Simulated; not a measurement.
# Run report: CH7Al2N, single-point calculation

CH7Al2N, set up with RKS SPW92/6-31++G**.

The geometry comes from this level: PBE0-D4/def2-TZVP.

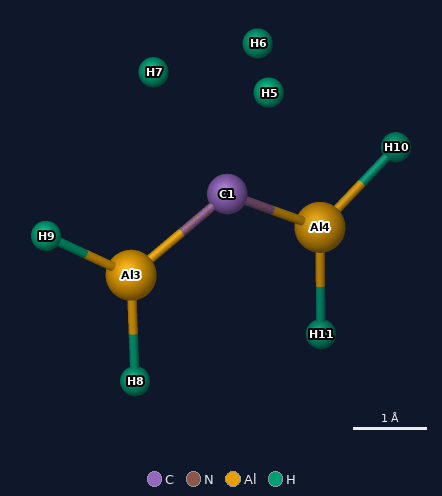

Fig. 1: The structure (ball-and-stick view, seen at a tilt; atoms are numbered from 1 in the order of the input). Sticks mark near contacts. Bond lengths as drawn: Al–C 1.79 Å, Al–H 1.58 to 1.59 Å, Al–N 1.79 Å and C–N 0.00 Å.

Input
```yaml
crystal:
  periodic: [false, false, false]
  atoms:
    - {symbol: C, position_ang: [0.044242, -0.038785, 0.010069]}
    - {symbol: N, position_ang: [0.044242, -0.038785, 0.010069]}
    - {symbol: Al, position_ang: [-0.403938, -1.008547, 1.446015]}
    - {symbol: Al, position_ang: [0.446300, -0.822525, -1.548279]}
    - {symbol: H, position_ang: [0.975527, 1.845309, 0.354172]}
    - {symbol: H, position_ang: [-0.295892, 1.877212, -0.862801]}
    - {symbol: H, position_ang: [-0.712717, 1.770457, 0.846302]}
    - {symbol: H, position_ang: [-0.302283, -2.584161, 1.349799]}
    - {symbol: H, position_ang: [-0.896943, -0.231213, 2.738206]}
    - {symbol: H, position_ang: [0.676606, 0.111429, -2.809894]}
    - {symbol: H, position_ang: [0.535337, -2.401167, -1.592593]}
basis:
  gaussian: {orbitals: "6-31++G**", fitting: {mean_field: def2-universal-jkfit}}
hamiltonian: {xc: {name: SPW92}}
```

Launched with:
```bash
dft run in.yaml --threads 2 --pin off --events-out ev --progress --plain --max-ram 4352MiB
```

What the program printed
```
Error: two nuclei lie on one point
```

Outcome

| quantity | value |
| --- | --- |
| outcome | refused by the program |
| hardware | 2 threads of Arm Neoverse V1, 23 GiB of memory available, shared host |

Diagnosis

The input was spoiled on purpose: two atoms are placed far too close. The program refused the input: “two nuclei lie on one point”

Cost: the run behind this (11 atoms in its input) lasted 0.05 s of wall time on 2 threads of Arm Neoverse V1. The machine was shared, so the time is rough. The program was a development build.
